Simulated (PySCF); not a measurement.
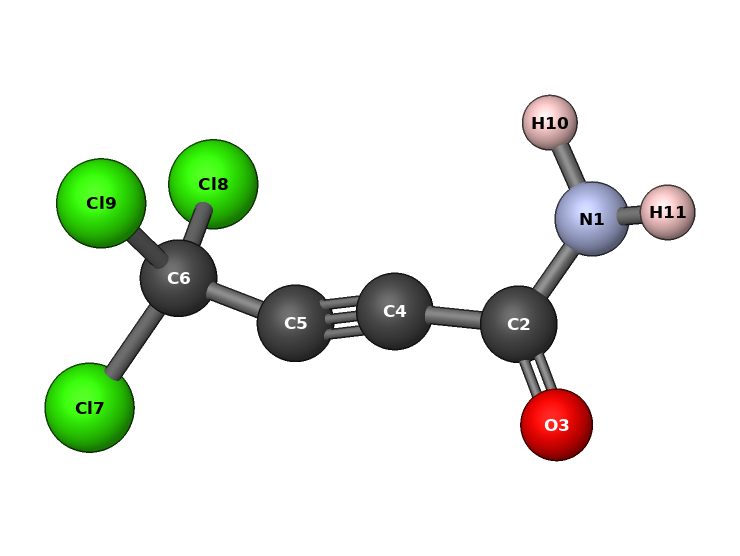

The questions are on isotropic NMR shieldings of the H atoms. Geometry: a frame of a GFN2-xTB molecular-dynamics simulation, not a minimum. Level of theory: GIAO PBE0/pcSseg-1 NMR shielding, non-relativistic, gas phase (PySCF 2.14.0).

List the isotropic NMR shieldings of the H atoms.

```json
{"atom": "H10", "σ (ppm)": "24.18"}
{"atom": "H11", "σ (ppm)": "27.40"}
```

Timing: the PBE0/pcSseg-1 NMR shielding run behind this (11 atoms in its input) took 58 s of wall time on one thread (processor not recorded).
